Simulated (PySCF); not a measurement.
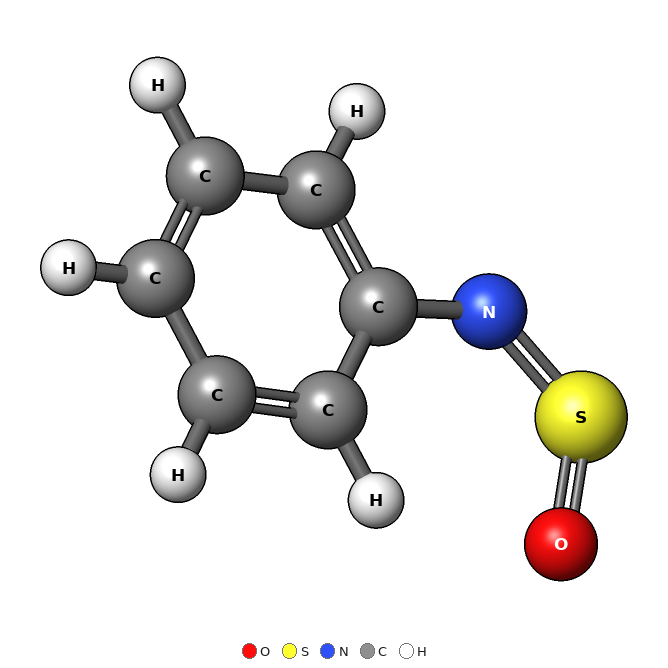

The picture shows a molecular structure as a ball-and-stick model. Double and triple bonds are drawn as two and three sticks.

The geometry was computed by an optimisation with PBE0-D3(BJ)/def2-TZVP. No frequency run is at hand to confirm it as a minimum.

Identify the structure.

The molecule is C₆H₅NOS. Its SMILES string is `O=S=Nc1ccccc1`. Independent rings (smallest set): 1 of 6 members, 1 of them aromatic. All atoms lie on one plane. Coordination: 1 S bent; 1 N bent; 6 C trigonal planar.

The parts below concern this one geometry. Atoms keep their numbers from picture to picture.

**Geometry**

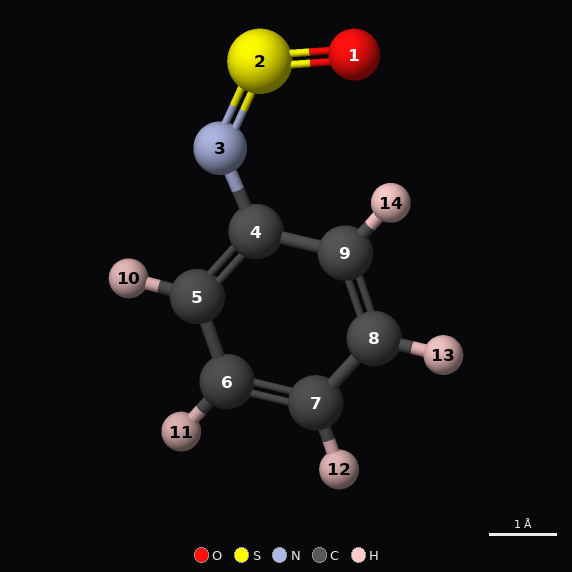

No frequency run is at hand to confirm it as a minimum.

What are the angles S2–N3–C4, C4–C5–C6, C4–C9–C8, C4–C9–H14, C5–C4–C9, C5–C6–C7, C5–C6–H11, C6–C5–H10, C6–C7–C8, C7–C6–H11, C7–C8–H13, C8–C9–H14?

| angle | degrees |
| --- | --- |
| S2–N3–C4 | 132.8 |
| C4–C5–C6 | 120.3 |
| C4–C9–C8 | 119.5 |
| C4–C9–H14 | 119.6 |
| C5–C4–C9 | 119.6 |
| C5–C6–C7 | 120.0 |
| C5–C6–H11 | 119.9 |
| C6–C5–H10 | 121.4 |
| C6–C7–C8 | 120.0 |
| C7–C6–H11 | 120.2 |
| C7–C8–H13 | 120.0 |
| C8–C9–H14 | 120.9 |

**NMR shielding**

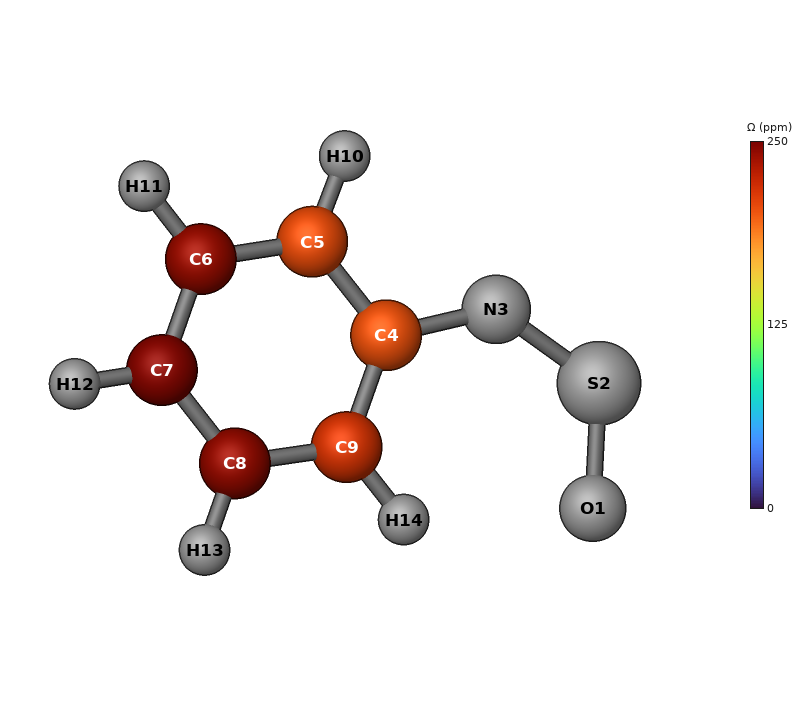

The C atoms are coloured by the span of their shielding tensor. No frequency run is at hand to confirm it as a minimum. Properties computed with GIAO PBE0/pcSseg-2 NMR shielding, non-relativistic, gas phase (PySCF 2.14.0). Principal shieldings σ11 ≤ σ22 ≤ σ33, span Ω = σ33 − σ11, skew κ = 3(σiso − σ22)/Ω.

Give the shielding tensors of the C atoms.

```csv
atom,σ11,σ22,σ33,σiso,Ω,κ
C4,−63.5,19.4,139.5,31.8,202.9,0.18
C5,−44.3,25.7,160.7,47.3,205.0,0.32
C6,−65.6,33.7,175.3,47.8,241.0,0.18
C7,−68.2,25.1,177.7,44.8,245.8,0.24
C8,−66.0,32.3,175.2,47.2,241.3,0.18
C9,−48.6,20.1,166.4,46.0,215.0,0.36
```

Shieldings and span in ppm.

**Ring current**

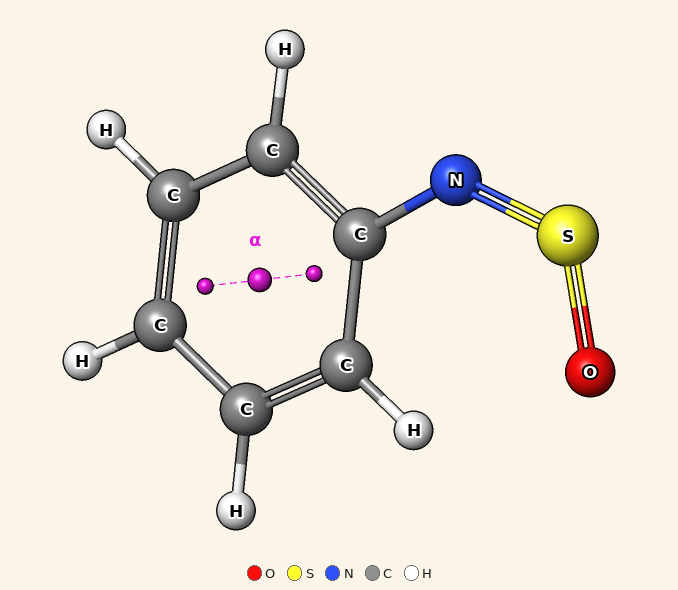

The small points mark where nucleus-independent chemical shifts (NICS) were computed: at the centre of each lettered ring and 1 Å above and below it. No frequency run is at hand to confirm it as a minimum. Method: GIAO ωB97X-D/pcSseg-2 NMR shielding, non-relativistic, gas phase (PySCF 2.14.0).

Give NICS(0), NICS(1) and the out-of-plane component NICS(1)zz for each ring (means of the two sides).

```json
{"ring": "α", "members": "C6", "NICS(0)": "−8.5", "NICS(1)": "−9.7", "NICS(1)zz": "−27.7"}
```

Values in ppm.

What do the values say about the ring currents?

Ring α: diatropic, as in an aromatic ring. NICS is one index among several.

**Levels of theory compared**

No frequency run is at hand to confirm it as a minimum. Program: PySCF 2.14.0.

Tabulate HOMO–LUMO gap (eV), dipole (D), HOMO energy (eV) at these levels: B97-2/pcSseg-2; KT3/pcSseg-2; PBE0/pcSseg-2; WP04/pcSseg-2 in chloroform (IEF-PCM); ωB97X-D/pcSseg-2; ωB97X-D/pcSseg-2 in chloroform (IEF-PCM).

```tsv
level	HOMO–LUMO gap (eV)	dipole (D)	HOMO energy (eV)
B97-2/pcSseg-2	4.18	2.48	−7.00
KT3/pcSseg-2	2.82	2.55	−6.32
PBE0/pcSseg-2	4.45	2.45	−7.24
WP04/pcSseg-2 in chloroform (IEF-PCM)	3.46	3.41	−8.33
ωB97X-D/pcSseg-2	7.73	2.30	−8.88
ωB97X-D/pcSseg-2 in chloroform (IEF-PCM)	7.71	2.85	−8.83
```

Wall times with 14 atoms in the input: WP04/pcSseg-2 NMR shielding, 57 s; KT3/pcSseg-2 NMR shielding, 63 s; PBE0/pcSseg-2 NMR shielding, 63 s; B97-2/pcSseg-2 NMR shielding, 64 s; wB97X-D/pcSseg-2 NMR shielding (2 runs), 76 to 80 s each; PBE0-D3(BJ)/def2-TZVP geometry optimisation, 4.1 min. They ran on 2 threads of Intel Xeon Platinum 8488C. This isn't a like-for-like benchmark. The hosts were shared with other jobs, which can slow a run.
